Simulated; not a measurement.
# Hf2NS2 MXene monolayer in a perpendicular field

Wanted: the out-of-plane response of the Hf2NS2 MXene monolayer. A positive field points along +c.

Method: plane-wave DFT, PBE-D3(BJ), built-in PAW.

### 1. The structure

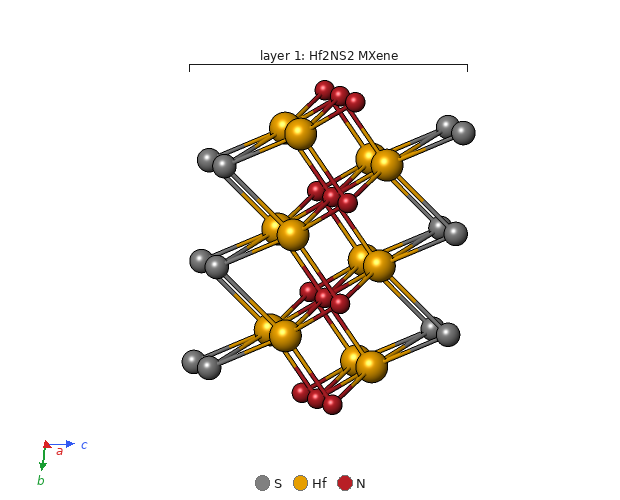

The starting structure, seen from the side, with the c axis across the page (sulfur grey, hafnium orange, nitrogen red). 2×3×1 cells are drawn. Some periodic images of atoms are drawn too.

The cell holds 5 atoms: 2 S, 2 Hf and 1 N. Its edges and angles: a = 3.217 Å, b = 3.217 Å, c = 43.448 Å, α = 90.0°, β = 90.0°, γ = 120.0°. Vacuum lies along c.

### 2. Relaxing the slab

The starting cell is a guess, so the in-plane lattice and the atoms are relaxed first, with the slab cut off from its images along the normal.

Contents of input.yaml:

```yaml
crystal:
  lattice:
    - [3.2175, 0.0, 0.0]
    - [-1.60875, 2.7864367367, 0.0]
    - [0.0, 0.0, 43.4484494511]
  atoms:
    - { symbol: S, position: [0.3333333333, 0.6666666667, 0.4280935277] }
    - { symbol: Hf, position: [0.6666666667, 0.3333333333, 0.4707805504], spin: 1.0 }
    - { symbol: "N", position: [0.0, 0.0, 0.5] }
    - { symbol: Hf, position: [0.3333333333, 0.6666666667, 0.5292194496], spin: 1.0 }
    - { symbol: S, position: [0.6666666667, 0.3333333333, 0.5719064723] }
  periodic: [true, true, false]
magnetization:
  spin_polarized: true
kpoints:
  mp_grid: { grid: [12, 12, 1] }
hamiltonian:
  xc: pbe
  dispersion: d3bj
scf:
  occupations: { method: fermi_dirac, width: 0.05 }
  convergence: { dr2_threshold: 1.0e-09 }
relax:
  f_tol: 0.004
  max_steps: 90
  cell: {}
output:
  write_potential: true
  write_density: true
  volumetric_format: npy
```

On the command line:

```console
dft run input.yaml --threads 2 --pin off --max-ram 3072MiB --backend cpu --events-out ev --progress --plain --runs-dir out
```

Numbers of over 12 decimals in the logs are rounded to 6 here.

The log of the run:

```text
Warning: relax.cell: scf.convergence.dr2_threshold = 1e-9 eV is looser than the 1.8938525231e-10 eV advised for a relaxation that steers and ends on the stress (1e-10 eV for each atom of the cell: 5, times the square of relax.cell.stress_2d_tol = 0.05 N/m over 16.2 Å (the atoms' height at the walk's start and 5 Å past either face), 3.077e-2 GPa, over a crystal's default 0.05). What an SCF threshold leaves in a stress goes as its square root, and in the free energy as the threshold itself, and one threshold admits the most on a small cell: [figures from the program's tests cut] Set scf.convergence.dr2_threshold to 1.8938525231e-10 eV or tighter. [rest of the remark cut]
Engine: dft, aarch64-unknown-linux-gnu
Pseudopotentials: kind: paw
Pseudopotential: S, paw, valence charge 6, recommended cutoff 420 eV (normal), S.paw
Pseudopotential: Hf, paw, valence charge 26, recommended cutoff 420 eV (normal), Hf.paw
Pseudopotential: N, paw, valence charge 5, recommended cutoff 420 eV (normal), N.paw
Functional definition: PBE
  parameter kappa = 0.804
  parameter beta = 0.066725
  exchange = pbe_x(kappa = kappa, mu = beta*pi^2/3)
  correlation = pbe_c(beta = beta)
Crystal: 5 atoms, lattice volume = 389.531 Å³
Basis set: ecut = 420 eV, 7717 PW (Γ), exchange–correlation on 48×48×600 points (8 copies of the dense FFT grid, shifted against one another)
Bands: 43, of which v1, the nominal top of the filled ones, is band 35 counted from 1 (34 counted from 0)
Symmetry: 12 space group operations
Space group: P-3m1 (ITA 164), of the structure as read, at distance tolerance 7.3e-5 Å
Magnetic group: BNS 164.85 (UNI 1315), of the structure as read, at distance tolerance 7.3e-5 Å
k-points: 19 of 144
Non-local potential: S, projectors of the file, l = 0: 2, l = 1: 2, l = 2: 2
Non-local potential: Hf, projectors of the file, l = 0: 3, l = 1: 2, l = 2: 2, l = 3: 3
Non-local potential: N, projectors of the file, l = 0: 2, l = 1: 2, l = 2: 1
PAW form: soft (Blöchl's): semilocal exchange-correlation on the pseudo side does not see the compensation charge
PAW one-centre angular grid: S, 110 points (default); XC on 64 Gauss nodes
PAW one-centre angular grid: Hf, 590 points (default); XC on 64 Gauss nodes
PAW one-centre angular grid: N, 110 points (default); XC on 64 Gauss nodes
Initial density: superposition of atomic densities (neutral atoms: chi_scale 0, normalization atom)
Starting moments: Σ|m| = 2 μB on 2 of 5 sites
Initial wavefunctions: pseudopotential atomic-orbital guess
Functional: x = pbe(κ = 0.804, μ = 0.219515), c = pbe(β = 0.066725)
SCF iter   1: F=—  HF=-33641.155114 eV  |F-HF|=—  |Δ(HF+E_count)|=         —  Δρ=2.26e-2 (↑2.26e-2 ↓2.13e-2)  dr2=9.30e0  dr2_m=1.48e-1  M=0.452 μB ∫|m|=0.695 μB  β_m=0.30  ethr=3.10e-3  ⟨swp⟩=15.1  Hψ=11127  notcnv=0  defer=2
Mixer restart at iter 1: flushing history
preconditioner: auto → LDOS  [metal: Δε(μ)=0.013 eV  Ē_g=16.507 eV  σ=0.050 eV  W_gap=0.07  n_scr=28 (ndim 8)  ℏωp=15.2 eV  f_vac=0.773  D(μ)=1.80/eV (n_scr^D=12)]
spin=Collinear: LDOS preconditioning applied to the charge; magnetization (m = ρ↑ − ρ↓) channel mixes plain (no charge-response kernel on spin).
SCF iter   2: F=—  HF=-33639.182248 eV  |F-HF|=—  |Δ(HF+E_count)|=    1.97e0  Δρ=1.14e-2 (↑1.14e-2 ↓9.40e-3)  dr2=2.01e0  dr2_m=8.29e-2  M=0.358 μB ∫|m|=0.600 μB  β_m=0.41  ethr=3.10e-3  ⟨swp⟩=4.0  Hψ=4081  notcnv=0  defer=99
SCF iter   3: F=—  HF=-33638.860424 eV  |F-HF|=—  |Δ(HF+E_count)|=   3.22e-1  Δρ=5.24e-3 (↑5.24e-3 ↓3.87e-3)  dr2=3.25e-1  dr2_m=2.42e-2  M=0.239 μB ∫|m|=0.420 μB  β_m=0.61  ethr=2.91e-3  ⟨swp⟩=3.0  Hψ=3108  notcnv=0  defer=102
SCF iter   4: F=—  HF=-33638.946499 eV  |F-HF|=—  |Δ(HF+E_count)|=   8.61e-2  Δρ=1.69e-3 (↑1.69e-3 ↓1.66e-3)  dr2=2.48e-2  dr2_m=2.57e-3  M=0.105 μB ∫|m|=0.190 μB  β_m=0.58  ethr=4.71e-4  ⟨swp⟩=3.4  Hψ=3588  notcnv=0  defer=102
SCF iter   5: F=—  HF=-33638.951259 eV  |F-HF|=—  |Δ(HF+E_count)|=         —  Δρ=9.64e-4 (↑9.64e-4 ↓8.95e-4)  dr2=1.97e-3  dr2_m=2.38e-3  M=0.043 μB ∫|m|=0.105 μB  β_m=0.58  ethr=3.59e-5  ⟨swp⟩=3.8  Hψ=4491  notcnv=0  defer=102
SCF iter   6: F=—  HF=-33638.953417 eV  |F-HF|=—  |Δ(HF+E_count)|=   2.16e-3  Δρ=5.46e-4 (↑5.46e-4 ↓4.93e-4)  dr2=3.38e-4  dr2_m=8.39e-4  M=0.026 μB ∫|m|=0.066 μB  β_m=0.77  ethr=2.86e-6  ⟨swp⟩=3.3  Hψ=3686  notcnv=0  defer=102
SCF iter   7: F=—  HF=-33638.954577 eV  |F-HF|=—  |Δ(HF+E_count)|=   1.16e-3  Δρ=2.22e-4 (↑2.03e-4 ↓2.22e-4)  dr2=7.86e-5  dr2_m=1.36e-4  M=0.011 μB ∫|m|=0.029 μB  β_m=0.77  ethr=4.90e-7  ⟨swp⟩=3.4  Hψ=3916  notcnv=0  defer=102
SCF iter   8: F=—  HF=-33638.954761 eV  |F-HF|=—  |Δ(HF+E_count)|=   1.83e-4  Δρ=6.70e-5 (↑6.70e-5 ↓6.49e-5)  dr2=2.30e-5  dr2_m=1.17e-5  M=0.003 μB ∫|m|=0.009 μB  β_m=0.73  ethr=1.14e-7  ⟨swp⟩=3.5  Hψ=4150  notcnv=0  defer=102
SCF iter   9: F=—  HF=-33638.954783 eV  |F-HF|=—  |Δ(HF+E_count)|=   2.26e-5  Δρ=2.03e-5 (↑2.03e-5 ↓1.26e-5)  dr2=1.55e-6  dr2_m=7.49e-7  M=0.000 μB ∫|m|=0.002 μB  β_m=0.72  ethr=3.33e-8  ⟨swp⟩=3.3  Hψ=3746  notcnv=0  defer=102
SCF iter  10: F=—  HF=-33638.954784 eV  |F-HF|=—  |Δ(HF+E_count)|=   7.07e-7  Δρ=4.56e-6 (↑4.56e-6 ↓4.19e-6)  dr2=2.22e-8  dr2_m=6.00e-8  M=0.000 μB ∫|m|=0.000 μB  β_m=0.81  ethr=2.25e-9  ⟨swp⟩=3.9  Hψ=4397  notcnv=0  defer=102
SCF iter  11: F=—  HF=-33638.954784 eV  |F-HF|=—  |Δ(HF+E_count)|=   3.38e-7  Δρ=1.26e-6 (↑1.02e-6 ↓1.26e-6)  dr2=7.40e-9  dr2_m=3.58e-9  M=-0.000 μB ∫|m|=0.000 μB  β_m=0.83  ethr=3.22e-11  ⟨swp⟩=4.1  Hψ=4659  notcnv=0  defer=102
SCF iter  12: F=—  HF=-33638.954784 eV  |F-HF|=—  |Δ(HF+E_count)|=   3.31e-8  Δρ=4.49e-7 (↑4.49e-7 ↓2.41e-7)  dr2=2.99e-9  dr2_m=1.98e-10  M=-0.000 μB ∫|m|=0.000 μB  β_m=0.77  ethr=1.07e-11  ⟨swp⟩=3.7  Hψ=3800  notcnv=0  defer=102
SCF iter  13: F=-33638.954784 eV  HF=-33638.954784 eV  |F-HF|=2.18e-9  |Δ(HF+E_count)|=   2.84e-9  Δρ=1.01e-7 (↑1.01e-7 ↓6.07e-8)  dr2=5.99e-11  dr2_m=1.71e-11  M=-0.000 μB ∫|m|=0.000 μB  ethr=1.45e-12  ⟨swp⟩=10.2  Hψ=15306  notcnv=0
WARN: the starting moments were not kept: the SCF closed with an absolute magnetisation of 7.4e-6 μB, where they sum to 2 μB in size (2 sites). That is at most 0.1 of that sum. Measured as dr2_m measures the in/out step, that magnetisation stands 3.6e-12 eV from none, at or under the dr2_threshold of 1.0e-9 eV: it is no larger than a step whose dr2_m would equal this threshold. The system may hold no moment; this SCF [...]
SCF 1 converged in 13 iterations: F = -33638.954784 eV  dr2 = 5.99e-11
[...]
relax step   7: F+E_penalty+E_count = -33639.94703586 eV  Δ(F+E_penalty+E_count) = -9.035e-6 eV  max|allowed force component| = 6.285e-5 eV/Å  Δτ_max = 0.0005 Å  P = -0.000 N/m  Ω = 430.003 Å³  energy of the carried Pulay correction = -7.828e-3 eV  fix = [c, alpha, beta]  reactions: c -0.000 N/m  (5 SCF iters, accepted)
[...]
relax step   8: F+E_penalty+E_count = -33639.95976005 eV  Δ(F+E_penalty+E_count) = -1.272e-2 eV  max|allowed force component| = 3.129e-3 eV/Å  Δτ_max = 0.0000 Å  P = +0.177 N/m  Ω = 430.003 Å³  fix = [c, alpha, beta]  reactions: c +0.000 N/m  stress off target by 1.77e-1 N/m on what of the cell is left free  SCF on the basis re-selected at this cell (its energy is not comparable with the rows above)  (7 SCF iters)
[...]
relax step   9: F+E_penalty+E_count = -33639.95974873 eV  Δ(F+E_penalty+E_count) = +1.132e-5 eV  max|allowed force component| = 1.205e-4 eV/Å  Δτ_max = 0.0017 Å  P = +0.013 N/m  Ω = 430.606 Å³  energy of the carried Pulay correction = -9.859e-5 eV  fix = [c, alpha, beta]  reactions: c +0.000 N/m  (7 SCF iters, accepted)
iter 1 solved again at ethr=2.95e-7 eV; its pass at ethr=3.10e-3 eV (dr2=2.04e-4 eV) is discarded
SCF iter   1: F=—  HF=-33639.960047 eV  |F-HF|=—  |Δ(HF+E_count)|=         —  Δρ=1.46e-6 (↑1.39e-6 ↓1.46e-6)  dr2=3.70e-8  dr2_m=3.16e-11  M=-0.000 μB ∫|m|=0.000 μB  β_m=0.65  ethr=2.95e-7  ⟨swp⟩=6.3  Hψ=19060  notcnv=0
eigensolver tolerance schedule: the retry pair's looser diagonalisation over-reported the residual by 5506.72 of it (diagonalisation noise at 1.10 of the residual, at the tolerance the schedule requests for it); recorded, not acted on — ethr = c·dr2/N_el stays at c = 1.0e-1
preconditioner: auto → LDOS  [metal: Δε(μ)=0.048 eV  Ē_g=16.865 eV  σ=0.050 eV  W_gap=0.24  n_scr=26 (ndim 8)  ℏωp=14.4 eV  f_vac=0.791  D(μ)=1.91/eV (n_scr^D=12)]
spin=Collinear: LDOS preconditioning applied to the charge; magnetization (m = ρ↑ − ρ↓) channel mixes plain (no charge-response kernel on spin).
SCF iter   2: F=—  HF=-33639.959848 eV  |F-HF|=—  |Δ(HF+E_count)|=   1.98e-4  Δρ=1.25e-6 (↑1.25e-6 ↓1.20e-6)  dr2=4.45e-8  dr2_m=1.24e-11  M=-0.000 μB ∫|m|=0.000 μB  β_m=0.30  ethr=5.36e-11  ⟨swp⟩=6.1  Hψ=7246  notcnv=0
SCF iter   3: F=—  HF=-33639.959848 eV  |F-HF|=—  |Δ(HF+E_count)|=   2.16e-7  Δρ=6.60e-7 (↑6.60e-7 ↓6.26e-7)  dr2=8.87e-9  dr2_m=1.41e-11  M=-0.000 μB ∫|m|=0.000 μB  β_m=0.63  ethr=5.36e-11  ⟨swp⟩=3.7  Hψ=3049  notcnv=0
SCF iter   4: F=-33639.959849 eV  HF=-33639.959849 eV  |F-HF|=1.78e-7  |Δ(HF+E_count)|=   4.51e-7  Δρ=2.04e-7 (↑1.99e-7 ↓2.04e-7)  dr2=6.12e-10  dr2_m=5.15e-12  M=-0.000 μB ∫|m|=0.000 μB  ethr=1.45e-12  ⟨swp⟩=15.7  Hψ=17159  notcnv=0
the starting moments were not kept: the SCF closed with an absolute magnetisation of 7.3e-6 μB, where they sum to 2 μB in size (2 sites). That is at most 0.1 of that sum. Measured as dr2_m measures the in/out step, that magnetisation stands 3.9e-12 eV from none, at or under the dr2_threshold of 1.0e-9 eV: it is no larger than a step whose dr2_m would equal this threshold.
SCF 10 converged in 4 iterations: F = -33639.959849 eV  dr2 = 6.12e-10
relax step  10: F+E_penalty+E_count = -33639.95984871 eV  Δ(F+E_penalty+E_count) = -9.998e-5 eV  max|allowed force component| = 1.347e-4 eV/Å  Δτ_max = 0.0000 Å  P = +0.014 N/m  Ω = 430.606 Å³  fix = [c, alpha, beta]  reactions: c +0.000 N/m  stress off target by 1.38e-2 N/m on what of the cell is left free  SCF on the basis re-selected at this cell (its energy is not comparable with the rows above)  (4 SCF iters)
basis re-selected at this cell: Δ(F+E_penalty+E_count) = -9.998e-5 eV, ΔP = +0.000 N/m vs the last step (what re-selecting the basis moved, of the pressure what is left beyond the Pulay correction that the steps carried, after the strain that the cell walked since its last selection, with what the two solves' SCF thresholds leave and, on support functions, any second-order correction that the steps lacked; it is no m [...]
WARN: The output density's exchange-correlation potential varies sharply where the density is thin. Do not read a vacuum level from v_tot or v_xc, or from such a field of the output density. On a cell that repeats whose density bears no net charge and no dipole along the vacuum's axis use v_es (v_loc + v_h of the components); under efield.dipole_correction with no amplitude use v_es + v_field, which holds any externa [...]
SCF converged after 4 iterations
Magnetization: -0.0000 μB (34.5000 up, 34.5000 down)
Absolute magnetization: 0.0000 μB (∫|ρ↑−ρ↓|, with the PAW one-centre terms)
Spin contamination: 0.0000 ħ² per cell (⟨S²⟩ above its minimum at these occupations)
Per-site moments (μB) at R_I (Å): [(1.1658350849395041e-7, 1.031116), (-8.823754009837659e-7, 0.962133), (1.0507953083979656e-6, 0.962133), (-8.823754010122454e-7, 0.962133), (1.1658350858309723e-7, 1.031116)]
Free energy (F): -33639.959849 eV
Harris-Foulkes:  -33639.959849 eV  (|F-HF|=1.78e-7)
Internal energy: -33639.945292 eV  (E = F + TS)
E sigma→0 (E₀):  -33639.952570 eV
Entropy (-TS):   -0.014557 eV (-2.911 meV/atom)
Fermi energy:    -5.541933 eV
--- Per-component energies (eV) ---
  E_band       = -1498.743999
  E_kinetic    = 1190.976767
  E_local      = -399221.701391  (includes V_loc(G=0)·N_el)
  E_nonlocal   = -2385.110565
  E_hartree    = 198441.980017
  E_xc         = -856.035336
  E_vxc        = -785.989388  (∫ρ·V_xc dr)
  E_paw        = -15182.184698  (= ΣΔE_a)
  E_vpaw       = 2819.113635  (= ΣTr[D̂ρ^β])
  E_aug_tail   = 0.000092  (compensation charges beyond the density's cutoff)
  E_ewald      = 184373.563669
  E_disp       = -1.433849  (pairwise vdW)
  E_smearing   = -0.014557  (= −TS)
  E_closure    = -0.000000  (closes the sum)
  Σ components = -33639.959849   (vs F -33639.959849, Δ=0.00e0)
--- Forces (eV/Å), atoms counted from 1 ---
  atom   1  S     -0.00000000     0.00000000     0.00002383
  atom   2  Hf    -0.00000000    -0.00000000     0.00013472
  atom   3  N      0.00000000     0.00000000     0.00000000
  atom   4  Hf     0.00000000     0.00000000    -0.00013472
  atom   5  S      0.00000000    -0.00000000    -0.00002383
  max |Σ_I F_I| component: 7.52e-18 eV/Å
--- 2D stress c σ (N/m, compression-positive) ---
        0.013774       0.000000       0.000000
        0.000000       0.013774       0.000000
        0.000000       0.000000       0.000000
  P = ½ c Tr σ = 0.0138 N/m
--- Band table (eV; the first three rows and the last of 38) ---
  k-point 0 ↑: bands = [... 31 lower, -7.4135, -6.3034, -6.3034, -4.8892, -4.8892, -4.6024, -3.5323, -2.8569, ... 4 higher]
  k-point 1 ↑: bands = [... 31 lower, -7.0928, -6.9495, -6.5725, -5.0395, -4.5808, -4.3822, -3.2898, -2.9832, ... 4 higher]
  k-point 2 ↑: bands = [... 31 lower, -7.4724, -7.1780, -6.9512, -5.5728, -4.0586, -3.9579, -3.1966, -2.6387, ... 4 higher]
  k-point 18 ↓: bands = [... 31 lower, -8.9115, -8.4771, -8.4771, -4.0242, -4.0242, -3.4200, -1.6498, -1.6498, ... 4 higher]
  the weakly bound empty levels are not read free of the cell's end (no_gap_told)
--- Relaxed structure (8 steps of the walk, 8 accepted, 2 SCFs on fresh bases) ---
  F+E_penalty+E_count = -33639.95984871 eV   max|allowed force component| = 1.347e-4 eV/Å   (the final SCF, on the basis selected at the relaxed cell)
  cell:  # Å, volume = 430.6062 Å³
    - [3.382888, 0.0, 0.0]
    - [-1.691444, 2.929667, 0.0]
    - [0.0, 0.0, 43.4484494511]
  atoms:
    - { symbol: S, position: [0.333333, 0.666667, 0.434749] }
    - { symbol: Hf, position: [0.666667, 0.333333, 0.470655] }
    - { symbol: N, position: [0, 0, 0.5] }
    - { symbol: Hf, position: [0.333333, 0.666667, 0.529345] }
    - { symbol: S, position: [0.666667, 0.333333, 0.565251] }
```

Wall time 4.4 min (2 threads of Arm Neoverse V2, shared host); peak memory 1 GiB; 8.8 min of CPU time.

The steps of the relaxation:

```
step  energy less that of the first step (eV)  largest force component (eV/Å)  volume (Å³)
   1                                   0.0000                          2.3956       389.53
   2                                  -0.7611                          0.7917       399.91
   3                                  -0.8492                          1.4343       439.06
   4                                  -0.9861                          0.1206       433.71
   5                                  -0.9914                          0.0645       431.00
   6                                  -0.9922                          0.0170       429.98
   7                                  -0.9923                          0.0001       430.00
  8*                                  -1.0050                          0.0031       430.00
   9                                  -1.0050                          0.0001       430.61
 10*                                  -1.0051                          0.0001       430.61
```

Relaxation steps marked * repeat the geometry before them on a plane-wave basis chosen anew for their cell, so energy and pressure can jump there.

Forces are held to the 12 operations that the run works with; a distortion that breaks them can't arise in this run.

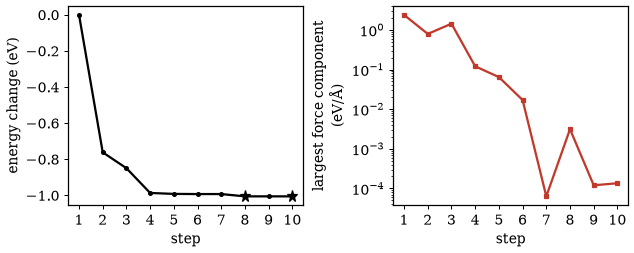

Energy and largest force along the relaxation. Stars mark steps on a basis chosen anew.

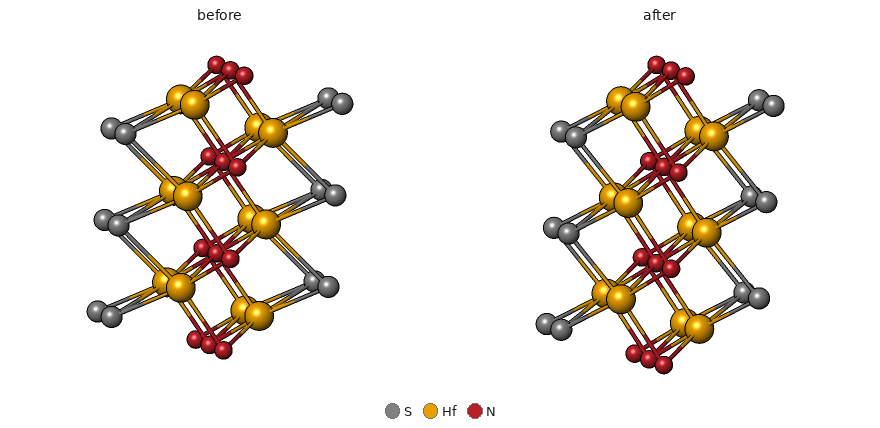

The structure before and after the relaxation, drawn at the same scale.

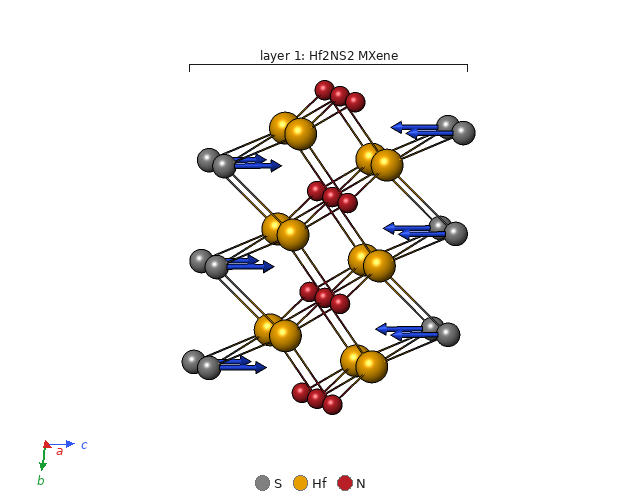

Displacements in the relaxation, exaggerated, measured against the changing cell; the longest in the cell stands for 0.29 Å. 2×3×1 cells are drawn. Some periodic images of atoms are drawn too.

```
cell as run  before  after  change
      a (Å)   3.217  3.383  +5.1 %
      b (Å)   3.217  3.383  +5.1 %
```

The atoms that moved most (Å, along periodic axes as changes of fractional coordinates times the final cell, across vacuum about the mean position):

```
atom     dx     dy      dz  length
  S1  0.000  0.000   0.289   0.289
  S5  0.000  0.000  -0.289   0.289
 Hf4  0.000  0.000   0.005   0.005
 Hf2  0.000  0.000  -0.005   0.005
```

The relaxed structure:

```xyz
5
Lattice="3.3829 0.0000 0.0000 -1.6914 2.9297 0.0000 0.0000 0.0000 43.4484" Properties=species:S:1:pos:R:3
S     0.0000    1.9531   18.8892
Hf    1.6914    0.9766   20.4492
N     0.0000    0.0000   21.7242
Hf    0.0000    1.9531   22.9992
S     1.6914    0.9766   24.5593
```

This step gave:

```yaml
energy_at_zero_smearing: -33639.9526 eV
```

The lattice constant a goes from 3.217 to 3.383 Å.

(Continued in part 2 of 2.)

[Logs are printed without paths, hosts, clocks, repeated set-up lines and the standing remarks that a program may print on its own settings, such as how far it seeks lower states.]

[Hosts, paths, dates, database ids (printed as entryN), source tags and the programs' standing remarks are cut or masked in the printed files.]

[Maps of the electrostatic potential energy from the program leave out the sawtooth potential of an applied field or a dipole correction, so their vacuum need not be flat; planar profiles and work functions include it.]
